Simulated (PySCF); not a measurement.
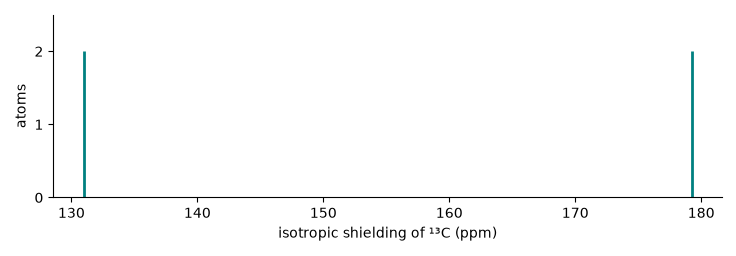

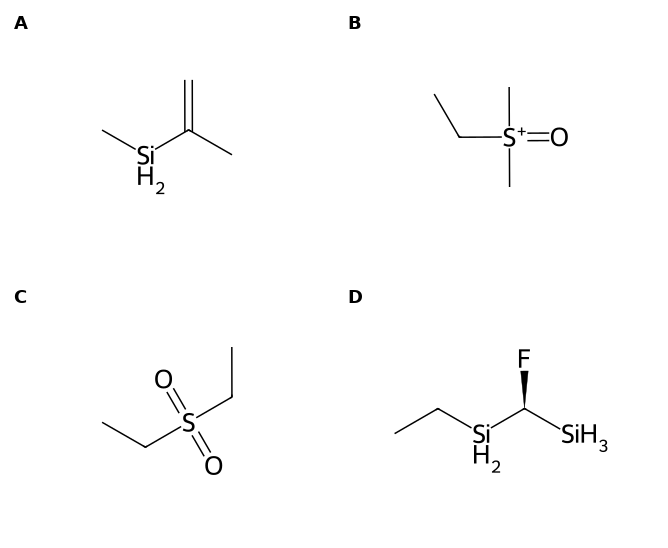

The sticks are computed shieldings of one of the molecules, for one fixed geometry (PBE0-D3(BJ)/def2-SVP) with near-equal lines merged to their mean. Low shielding means a high chemical shift. Method: GIAO ωB97X-D/pcSseg-1 NMR shielding, non-relativistic, gas phase (PySCF 2.14.0).

### Match the spectrum to a structure.

C, `CCS(=O)(=O)CC`. Its 4 C atoms give lines at 131.0 (2 atoms), 179.2 (2 atoms) ppm.

Timing: 4 timed runs behind this (wB97X-D/pcSseg-1 NMR shielding; inputs of 15 to 17 atoms) took 15 to 42 s of wall time each, on one thread (processor not recorded).
